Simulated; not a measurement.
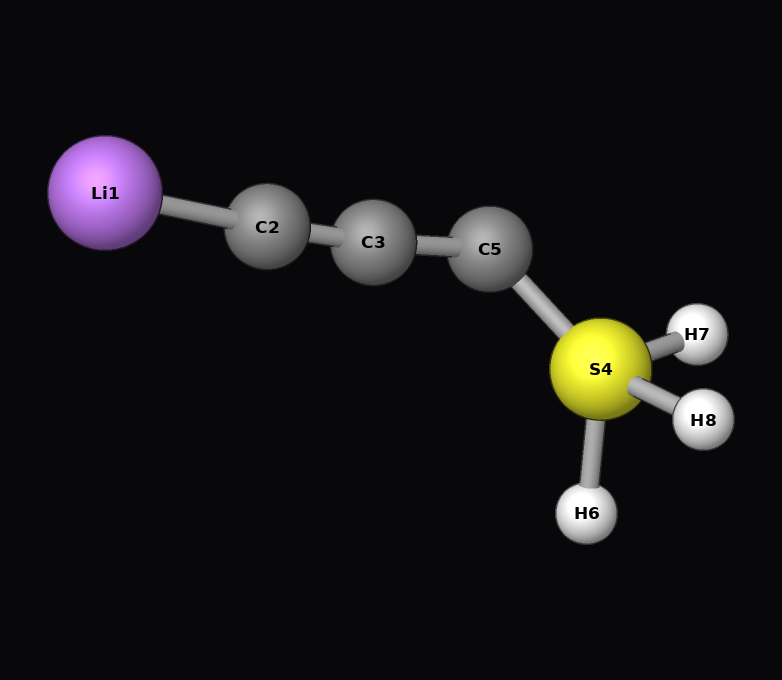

The questions are on Mulliken charges. The geometry was computed by an optimisation with PBE0-D4/def2-TZVP. No frequency run is at hand to confirm it as a minimum. Method: RKS PBE0-D4/def2-TZVP.

Which atom carries the highest charge (most positive or least negative)?

Li1 (0.80 e).

And the lowest?

C2 (−0.48 e).

Give the Mulliken charges atom by atom.

| atom | value (e) |
| --- | --- |
| Li1 | 0.80 |
| C2 | −0.48 |
| C3 | −0.31 |
| S4 | 0.07 |
| C5 | −0.35 |
| H6 | 0.03 |
| H7 | 0.20 |
| H8 | 0.03 |

Mulliken values depend strongly on the basis set and can even reverse the polarity of a bond.

The PBE0-D4/def2-TZVP run behind this (8 atoms in its input) took 58 s (wall time) on 2 threads of Intel Xeon Platinum 8259CL. The host was shared, so the time is rough. The program was a development build.
